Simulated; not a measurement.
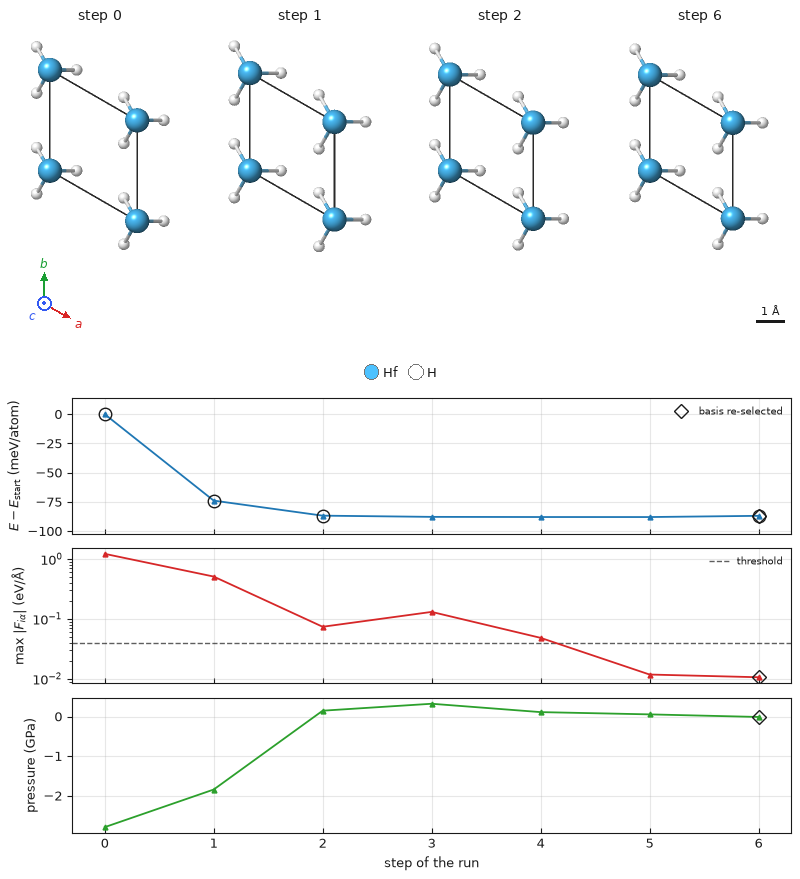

Frames of a relaxation of solid Hf2H3 (a generated structure, set up in P-6m2) (coarse preliminary run), marked on the history of the run. A ball-and-stick model of the cell of the calculation, seen along the c axis.

Method: DFT PBE, scalar-relativistic, plane waves, PAW.

Input file:
```yaml
crystal:
  lattice:
    - [3.65110765, 0.0, 0.0]
    - [-1.82555383, 3.16195198, 0.0]
    - [0.0, 0.0, 6.33116125]
  atoms:
    - { symbol: Hf, position: [0.0, 0.0, 0.74213466] }
    - { symbol: Hf, position: [0.0, 0.0, 0.25786534] }
    - { symbol: H, position: [0.84704933, 0.15295067, 0.5] }
    - { symbol: H, position: [0.84704933, 0.69409865, 0.5] }
    - { symbol: H, position: [0.30590135, 0.15295067, 0.5] }
basis:
  ecutwfc: 420
kpoints:
  mp_grid: { grid: [6, 6, 4] }
hamiltonian:
  xc: pbe
scf:
  occupations: { method: gaussian, width: 0.1 }
  lower_state_search: "off"
output:
  forces: true
  stress: true
  eigenvalues: true
relax:
  adjacent_minimum: "off"
  f_tol: 0.04
  max_steps: 70
  cell: { stress_tol: 0.4 }
```

Run as
```bash
dft run input.yaml --threads 1 --pin off --max-ram 2560MiB --backend cpu --events-out ev --progress --plain --runs-dir out
```

Q: What happens along the run?

A: The largest moves relative to the cell, 0.16 Å, are those of H3, H4 and H5. H4 goes along [−1 −2 0]. Largest moves by element: H 0.16 Å, Hf 0.03 Å. The drawn cell changes as follows: a = b 3.651 → 3.469 Å (−5.0 %), c 6.331 → 6.113 Å (−3.4 %); the volume changes by −12.8 %. Near-neighbour distances that change, for instance: Hf1–Hf1 3.651 → 3.469 Å, Hf1–Hf2 3.265 → 3.091 Å, Hf1–H3 1.813 → 1.857 Å, Hf1–Hf2 (another image) 3.066 → 3.022 Å. Bond angles that change, for instance: Hf1–H3–Hf2 115.5° → 108.9°, H3–Hf1–H4 55.0° → 60.4°, Hf2–Hf1–H3 147.8° → 144.5°. The space group stays P-6m2 (No. 187). Over 5 accepted moves (6 points after the start) the energy falls by 86.9 meV per atom. The largest force component goes from 1.2 to 0.011 eV/Å. Pressure: −2.79 GPa at the start and −0.01 GPa at the end. The SCF was repeated once at an unchanged geometry on a basis and grid sized afresh for the cell, which shifted the energy by 1.0 meV per atom at most. The run took 68 s on 1 thread of Intel(R) Xeon(R) Processor @ 2.50GHz (Skylake/Cascade Lake), with other jobs on the host, peak memory 0.37 GiB. Energy changes below include the shifts from bases selected anew. From step 0 to 1: H atoms move most (0.19 Å), volume −7.3 %, energy −73.9 meV per atom. From step 1 to 2: Hf atoms move most (0.07 Å), volume −6.2 %, energy −12.9 meV per atom. From step 2 to 6: volume +0.3 %, energy −0.1 meV per atom.

```csv
step,"E − E(0), meV/atom","largest force component, eV/Å","pressure, GPa","volume, Å³/atom",note
0,0.00,1.2230,-2.79,14.618,
1,-73.87,0.5102,-1.84,13.554,
2,-86.73,0.0740,0.15,12.708,
3,-87.77,0.1310,0.32,12.736,
4,-87.89,0.0483,0.11,12.750,
5,-87.92,0.0118,0.05,12.744,
6,-86.87,0.0106,-0.01,12.744,"same geometry, new basis"
```
